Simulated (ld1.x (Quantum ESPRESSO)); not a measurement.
# An RRKJ potential for gadolinium, from input to tests, part 2 of 2

Task: generate the file, and judge it by its errors in other configurations, its logarithmic derivatives, its ghosts and its cutoff.

ld1.x (Quantum ESPRESSO) 7.5; PW91, scalar-relativistic. Earlier steps stand in the parts before.

## 3. Transferability test

Contents of Gd.test.in:

```
 &input
   title='Gd', zed=64., rel=1, dft='PW91', iswitch=2,
   config='[Xe] 4f7 5d1 6s2 6p0'
 /
 &test
   file_pseudo='Gd.UPF', nconf=8,
   configts(1)='4f7 5s2 5p6 5d1 6s2 6p0',
   configts(2)='4f7 5s2 5p6 5d1 6s1 6p0',
   configts(3)='4f7 5s2 5p6 5d1 6s0 6p0',
   configts(4)='4f7 5s2 5p6 5d0 6s0 6p0',
   configts(5)='4f6 5s2 5p6 5d2 6s1 6p0',
   configts(6)='4f8 5s2 5p6 5d0 6s1 6p0',
   configts(7)='4f7 5s2 5p6 5d1 6s0 6p2',
   configts(8)='4f7 5s2 5p6 5d1.5 6s1.5 6p0'
 /
```

Launch:

```sh
$ ld1.x < Gd.test.in > Gd.test.out
```

Gd.test.out, the pseudopotential blocks, each with the warnings that came before it:

```text
     Warning: n=1, l=0 expected 0 nodes, found 1
     Warning: n=2, l=1 expected 0 nodes, found 1
     Warning: n=4, l=3 expected 0 nodes, found 1
     ---------------------- Testing the pseudopotential ----------------------

     Gd
     scalar relativistic calculation

     atomic number is 64.00   valence charge is 18.00
     dft =PW91   lsd =0 sic =0 latt =0  beta=0.20 tr2=1.0E-14
     mesh =1263 r(mesh) = 101.10069 xmin = -7.00 dx = 0.01250

     n l     nl             e AE (Ry)        e PS (Ry)    De AE-PS (Ry)
     4 3     4F   1( 7.00)       -0.64335       -0.64335        0.00000
     1 0     5S   1( 2.00)       -3.65950       -3.65950       -0.00000
     2 1     5P   1( 6.00)       -2.00672       -2.00672       -0.00000
     3 2     5D   1( 1.00)       -0.18941       -0.18941        0.00000
     2 0     6S   1( 2.00)       -0.30622       -0.25668       -0.04954  !
     3 1     6P   1( 0.00)       -0.10040       -0.10237        0.00196

     eps = 3.1E-15  iter = 24

     Etot =  -22544.864830 Ry,  -11272.432415 Ha, -306738.512381 eV
     Etotps =  -295.836922 Ry,    -147.918461 Ha,   -4025.066376 eV

     Ekin =     281.215046 Ry,     140.607523 Ha,    3826.125623 eV
     Encl =    -444.483013 Ry,    -222.241507 Ha,   -6047.499479 eV
     Ehrt =     202.764169 Ry,     101.382085 Ha,    2758.747060 eV
     Ecxc =    -108.773515 Ry,     -54.386758 Ha,   -1479.939071 eV
     (Ecc =     -72.281853 Ry,     -36.140927 Ha,    -983.444713 eV)
     Epseu=    -226.559609 Ry,    -113.279804 Ha,   -3082.500510 eV

     ---------------------- End of pseudopotential test ----------------------

     ---------------------- Testing the pseudopotential ----------------------

     Gd
     scalar relativistic calculation

     atomic number is 64.00   valence charge is 18.00
     dft =PW91   lsd =0 sic =0 latt =0  beta=0.20 tr2=1.0E-14
     mesh =1263 r(mesh) = 101.10069 xmin = -7.00 dx = 0.01250

     n l     nl             e AE (Ry)        e PS (Ry)    De AE-PS (Ry)
     4 3     4F   1( 7.00)       -1.11010       -1.08028       -0.02981  !
     1 0     5S   1( 2.00)       -4.12672       -4.09625       -0.03046  !
     2 1     5P   1( 6.00)       -2.47330       -2.44320       -0.03010  !
     3 2     5D   1( 1.00)       -0.62157       -0.60400       -0.01757  !
     2 0     6S   1( 1.00)       -0.68476       -0.62336       -0.06140  !
     3 1     6P   1( 0.00)       -0.42379       -0.43522        0.01143  !

     eps = 4.6E-15  iter = 16

     Etot =  -22544.373145 Ry,  -11272.186573 Ha, -306731.822664 eV
     Etotps =  -295.401324 Ry,    -147.700662 Ha,   -4019.139759 eV
     dEtot_ae =       0.491685 Ry
     dEtot_ps =       0.435598 Ry,   Delta E=       0.056087 Ry

     Ekin =     281.279416 Ry,     140.639708 Ha,    3827.001421 eV
     Encl =    -436.740142 Ry,    -218.370071 Ha,   -5942.152350 eV
     Ehrt =     195.202839 Ry,      97.601420 Ha,    2655.869928 eV
     Ecxc =    -108.427572 Ry,     -54.213786 Ha,   -1475.232274 eV
     (Ecc =     -72.281853 Ry,     -36.140927 Ha,    -983.444713 eV)
     Epseu=    -226.715865 Ry,    -113.357932 Ha,   -3084.626483 eV

     ---------------------- End of pseudopotential test ----------------------

     ---------------------- Testing the pseudopotential ----------------------

     Gd
     scalar relativistic calculation

     atomic number is 64.00   valence charge is 18.00
     dft =PW91   lsd =0 sic =0 latt =0  beta=0.20 tr2=1.0E-14
     mesh =1263 r(mesh) = 101.10069 xmin = -7.00 dx = 0.01250

     n l     nl             e AE (Ry)        e PS (Ry)    De AE-PS (Ry)
     4 3     4F   1( 7.00)       -1.65777       -1.58843       -0.06935  !
     1 0     5S   1( 2.00)       -4.67479       -4.60420       -0.07059  !
     2 1     5P   1( 6.00)       -3.01754       -2.94961       -0.06793  !
     3 2     5D   1( 1.00)       -1.11981       -1.07945       -0.04036  !
     2 0     6S   1( 0.00)       -1.11077       -1.03130       -0.07947  !
     3 1     6P   1( 0.00)       -0.79996       -0.81636        0.01641  !

     eps = 8.2E-15  iter = 14

     Etot =  -22543.482088 Ry,  -11271.741044 Ha, -306719.699214 eV
     Etotps =  -294.576522 Ry,    -147.288261 Ha,   -4007.917754 eV
     dEtot_ae =       1.382742 Ry
     dEtot_ps =       1.260400 Ry,   Delta E=       0.122342 Ry

     Ekin =     281.349900 Ry,     140.674950 Ha,    3827.960398 eV
     Encl =    -427.727580 Ry,    -213.863790 Ha,   -5819.530190 eV
     Ehrt =     186.872374 Ry,      93.436187 Ha,    2542.528168 eV
     Ecxc =    -108.042546 Ry,     -54.021273 Ha,   -1469.993723 eV
     (Ecc =     -72.281853 Ry,     -36.140927 Ha,    -983.444713 eV)
     Epseu=    -227.028670 Ry,    -113.514335 Ha,   -3088.882408 eV

     ---------------------- End of pseudopotential test ----------------------

     ---------------------- Testing the pseudopotential ----------------------

     Gd
     scalar relativistic calculation

     atomic number is 64.00   valence charge is 18.00
     dft =PW91   lsd =0 sic =0 latt =0  beta=0.20 tr2=1.0E-14
     mesh =1263 r(mesh) = 101.10069 xmin = -7.00 dx = 0.01250

     n l     nl             e AE (Ry)        e PS (Ry)    De AE-PS (Ry)
     4 3     4F   1( 7.00)       -2.48379       -2.38410       -0.09969  !
     1 0     5S   1( 2.00)       -5.49567       -5.40273       -0.09294  !
     2 1     5P   1( 6.00)       -3.81620       -3.73222       -0.08397  !
     3 2     5D   1( 0.00)       -1.82219       -1.76468       -0.05751  !
     2 0     6S   1( 0.00)       -1.67166       -1.55873       -0.11293  !
     3 1     6P   1( 0.00)       -1.27306       -1.31773        0.04468  !

     eps = 4.9E-15  iter = 13

     Etot =  -22542.017893 Ry,  -11271.008947 Ha, -306699.777830 eV
     Etotps =  -293.161650 Ry,    -146.580825 Ha,   -3988.667443 eV
     dEtot_ae =       2.846937 Ry
     dEtot_ps =       2.675272 Ry,   Delta E=       0.171665 Ry

     Ekin =     280.807961 Ry,     140.403980 Ha,    3820.586940 eV
     Encl =    -413.075223 Ry,    -206.537612 Ha,   -5620.174727 eV
     Ehrt =     174.490758 Ry,      87.245379 Ha,    2374.067704 eV
     Ecxc =    -107.402266 Ry,     -53.701133 Ha,   -1461.282266 eV
     (Ecc =     -72.281853 Ry,     -36.140927 Ha,    -983.444713 eV)
     Epseu=    -227.982879 Ry,    -113.991440 Ha,   -3101.865095 eV

     ---------------------- End of pseudopotential test ----------------------

     ---------------------- Testing the pseudopotential ----------------------

     Gd
     scalar relativistic calculation

     atomic number is 64.00   valence charge is 18.00
     dft =PW91   lsd =0 sic =0 latt =0  beta=0.20 tr2=1.0E-14
     mesh =1263 r(mesh) = 101.10069 xmin = -7.00 dx = 0.01250

     n l     nl             e AE (Ry)        e PS (Ry)    De AE-PS (Ry)
     4 3     4F   1( 6.00)       -1.60414       -1.64197        0.03783  !
     1 0     5S   1( 2.00)       -4.40066       -4.43567        0.03501  !
     2 1     5P   1( 6.00)       -2.68993       -2.67082       -0.01911  !
     3 2     5D   1( 2.00)       -0.71923       -0.69317       -0.02605  !
     2 0     6S   1( 1.00)       -0.72270       -0.64764       -0.07506  !
     3 1     6P   1( 0.00)       -0.44344       -0.45851        0.01507  !

     eps = 5.6E-15  iter = 22

     Etot =  -22543.687779 Ry,  -11271.843890 Ha, -306722.497783 eV
     Etotps =  -294.695521 Ry,    -147.347761 Ha,   -4009.536826 eV
     dEtot_ae =       1.177051 Ry
     dEtot_ps =       1.141401 Ry,   Delta E=       0.035650 Ry

     Ekin =     259.069466 Ry,     129.534733 Ha,    3524.819650 eV
     Encl =    -430.332920 Ry,    -215.166460 Ha,   -5854.977649 eV
     Ehrt =     189.311518 Ry,      94.655759 Ha,    2575.714419 eV
     Ecxc =    -107.202746 Ry,     -53.601373 Ha,   -1458.567668 eV
     (Ecc =     -72.281853 Ry,     -36.140927 Ha,    -983.444713 eV)
     Epseu=    -205.540839 Ry,    -102.770419 Ha,   -2796.525578 eV

     ---------------------- End of pseudopotential test ----------------------

     ---------------------- Testing the pseudopotential ----------------------

     Gd
     scalar relativistic calculation

     atomic number is 64.00   valence charge is 18.00
     dft =PW91   lsd =0 sic =0 latt =0  beta=0.20 tr2=1.0E-14
     mesh =1263 r(mesh) = 101.10069 xmin = -7.00 dx = 0.01250

     n l     nl             e AE (Ry)        e PS (Ry)    De AE-PS (Ry)
     4 3     4F   1( 8.00)       -0.67916       -0.61589       -0.06327  !
     1 0     5S   1( 2.00)       -3.85654       -3.79070       -0.06584  !
     2 1     5P   1( 6.00)       -2.25513       -2.22751       -0.02762  !
     3 2     5D   1( 0.00)       -0.52107       -0.51511       -0.00596  !
     2 0     6S   1( 1.00)       -0.63604       -0.59204       -0.04400  !
     3 1     6P   1( 0.00)       -0.39621       -0.40964        0.01343  !

     eps = 5.1E-15  iter = 19

     Etot =  -22544.693055 Ry,  -11272.346527 Ha, -306736.175254 eV
     Etotps =  -295.680273 Ry,    -147.840136 Ha,   -4022.935051 eV
     dEtot_ae =       0.171776 Ry
     dEtot_ps =       0.156650 Ry,   Delta E=       0.015126 Ry

     Ekin =     297.937823 Ry,     148.968912 Ha,    4053.650595 eV
     Encl =    -442.727137 Ry,    -221.363568 Ha,   -6023.609563 eV
     Ehrt =     200.728276 Ry,     100.364138 Ha,    2731.047328 eV
     Ecxc =    -109.416795 Ry,     -54.708397 Ha,   -1488.691332 eV
     (Ecc =     -72.281853 Ry,     -36.140927 Ha,    -983.444713 eV)
     Epseu=    -242.202440 Ry,    -121.101220 Ha,   -3295.332078 eV

     ---------------------- End of pseudopotential test ----------------------

     ---------------------- Testing the pseudopotential ----------------------

     Gd
     scalar relativistic calculation

     atomic number is 64.00   valence charge is 18.00
     dft =PW91   lsd =0 sic =0 latt =0  beta=0.20 tr2=1.0E-14
     mesh =1263 r(mesh) = 101.10069 xmin = -7.00 dx = 0.01250

     n l     nl             e AE (Ry)        e PS (Ry)    De AE-PS (Ry)
     4 3     4F   1( 7.00)       -0.82746       -0.74959       -0.07787  !
     1 0     5S   1( 2.00)       -3.84552       -3.76840       -0.07712  !
     2 1     5P   1( 6.00)       -2.19025       -2.11722       -0.07303  !
     3 2     5D   1( 1.00)       -0.33199       -0.28438       -0.04761  !
     2 0     6S   1( 0.00)       -0.40552       -0.32333       -0.08219  !
     3 1     6P   1( 2.00)       -0.17831       -0.15640       -0.02191  !

     eps = 6.8E-15  iter = 25

     Etot =  -22544.429941 Ry,  -11272.214971 Ha, -306732.595415 eV
     Etotps =  -295.514718 Ry,    -147.757359 Ha,   -4020.682562 eV
     dEtot_ae =       0.434889 Ry
     dEtot_ps =       0.322204 Ry,   Delta E=       0.112684 Ry

     Ekin =     281.462114 Ry,     140.731057 Ha,    3829.487145 eV
     Encl =    -442.628787 Ry,    -221.314393 Ha,   -6022.271441 eV
     Ehrt =     200.913689 Ry,     100.456845 Ha,    2733.570003 eV
     Ecxc =    -108.668884 Ry,     -54.334442 Ha,   -1478.515482 eV
     (Ecc =     -72.281853 Ry,     -36.140927 Ha,    -983.444713 eV)
     Epseu=    -226.592850 Ry,    -113.296425 Ha,   -3082.952787 eV

     ---------------------- End of pseudopotential test ----------------------

     ---------------------- Testing the pseudopotential ----------------------

     Gd
     scalar relativistic calculation

     atomic number is 64.00   valence charge is 18.00
     dft =PW91   lsd =0 sic =0 latt =0  beta=0.20 tr2=1.0E-14
     mesh =1263 r(mesh) = 101.10069 xmin = -7.00 dx = 0.01250

     n l     nl             e AE (Ry)        e PS (Ry)    De AE-PS (Ry)
     4 3     4F   1( 7.00)       -0.58682       -0.57654       -0.01028  !
     1 0     5S   1( 2.00)       -3.60201       -3.59044       -0.01157  !
     2 1     5P   1( 6.00)       -1.95338       -1.94086       -0.01252  !
     3 2     5D   1( 1.50)       -0.15740       -0.15014       -0.00726  !
     2 0     6S   1( 1.50)       -0.28799       -0.23956       -0.04843  !
     3 1     6P   1( 0.00)       -0.09193       -0.09223        0.00030

     eps = 7.0E-15  iter = 21

     Etot =  -22544.802936 Ry,  -11272.401468 Ha, -306737.670272 eV
     Etotps =  -295.797522 Ry,    -147.898761 Ha,   -4024.530309 eV
     dEtot_ae =       0.061894 Ry
     dEtot_ps =       0.039400 Ry,   Delta E=       0.022494 Ry

     Ekin =     281.402334 Ry,     140.701167 Ha,    3828.673800 eV
     Encl =    -445.828841 Ry,    -222.914421 Ha,   -6065.810400 eV
     Ehrt =     203.879524 Ry,     101.939762 Ha,    2773.922231 eV
     Ecxc =    -108.829187 Ry,     -54.414594 Ha,   -1480.696527 eV
     (Ecc =     -72.281853 Ry,     -36.140927 Ha,    -983.444713 eV)
     Epseu=    -226.421351 Ry,    -113.210675 Ha,   -3080.619414 eV

     ---------------------- End of pseudopotential test ----------------------
```

Excitation and ionisation energies from 4f7 5s2 5p6 5d1 6s2 6p0, with the error of the potential.

| valence configuration | charge | ΔE all-electron (eV) | error AE − PS (meV) |
| --- | --- | --- | --- |
| 4f7 5s2 5p6 5d1 6s1 6p0 | +1 | 6.690 | +763 |
| 4f7 5s2 5p6 5d1 6s0 6p0 | +2 | 18.813 | +1665 |
| 4f7 5s2 5p6 5d0 6s0 6p0 | +3 | 38.735 | +2336 |
| 4f6 5s2 5p6 5d2 6s1 6p0 | +1 | 16.015 | +485 |
| 4f8 5s2 5p6 5d0 6s1 6p0 | +1 | 2.337 | +206 |
| 4f7 5s2 5p6 5d1 6s0 6p2 | 0 | 5.917 | +1533 |
| 4f7 5s2 5p6 5d1.5 6s1.5 6p0 | 0 | 0.842 | +306 |

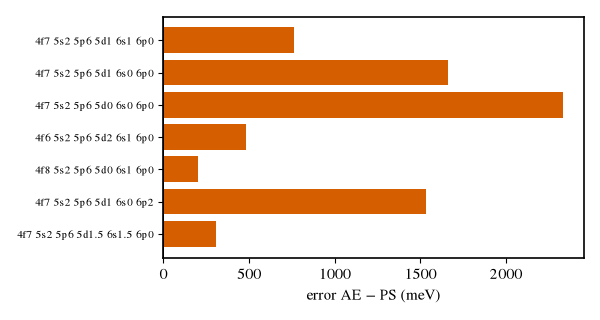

Error of the potential in each test configuration.

## 4. Logarithmic derivatives

Taken from the files of the generation run. The phase is arctan(r·u′/u) with u = r·R, unwrapped, with energies in Ry. A pole is an energy at which the radial function vanishes at the test radius. The pseudo phase is shifted by a multiple of π to meet the all-electron one at the reference energy. Levels narrower than the energy grid can be missing from the poles. The last column is the largest difference on the grid between −1 and +1 Ry.

| channel | radius (bohr) | reference (Ry) | poles AE | poles PS | window around the reference with phases within 0.05 rad (Ry) | largest difference near zero (rad) |
| --- | --- | --- | --- | --- | --- | --- |
| s | 3.48 | -3.66 | -3.65, 1.05 | -3.65, 1.53 | below -0.9 | 0.538 |
| p | 3.48 | -2.01 | -1.97, 2.01 | -1.97, 1.81 | below 0.1 | 0.098 |
| d | 3.48 | -0.19 | 0.17, 3.79 | 0.18, 3.84 | below 1.4 | 0.007 |
| f | 3.48 | -0.64 | -0.63, 2.36 | -0.63, 2.49 | below 0.8 | 0.041 |

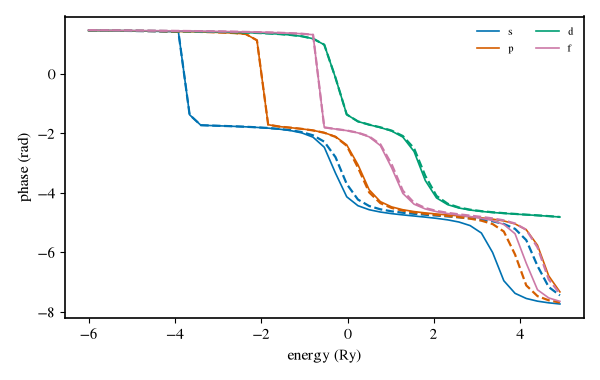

Phases by channel: all-electron solid, pseudo dashed.

## 5. Plane-wave convergence, by spherical Bessel functions

This step uses the generator's waves and projectors in a separate script. Basis: spherical Bessel functions vanishing at 20 bohr, q² up to the cutoff; potential fixed at the reference.

Even at 400 Ry an occupied level stays 14 mRy from its reference, so no cutoffs are read. The ghost test is not conclusive.

## 6. Results

This closing draws on all 2 parts.

| quantity | value |
| --- | --- |
| cutoffs | not determined |
| bound ghosts | not determined |
| largest miss of a reference level | 674 meV (6s) |
| largest test error (AE − PS) | +2336 meV, for 4f7 5s2 5p6 5d0 6s0 6p0 |
| largest phase difference near zero energy, channels read | 0.538 rad |

**Reading.** Already in the reference configuration the 6s level is off by 674 meV; it has no partial wave or projector of its own. The worst unpolarised test, 4f7 5s2 5p6 5d0 6s0 6p0, is off by 2336 meV on 38.7 eV; by total energies transferability rates as poor. Even at 400 Ry an occupied level stays 14 mRy from its reference, so no cutoffs are read. Ghosts could not be judged. Of the channels read, s scatters worst near zero energy, by up to 0.54 rad.

Run time: the run behind this took 2.9 s on one thread (processor not recorded).
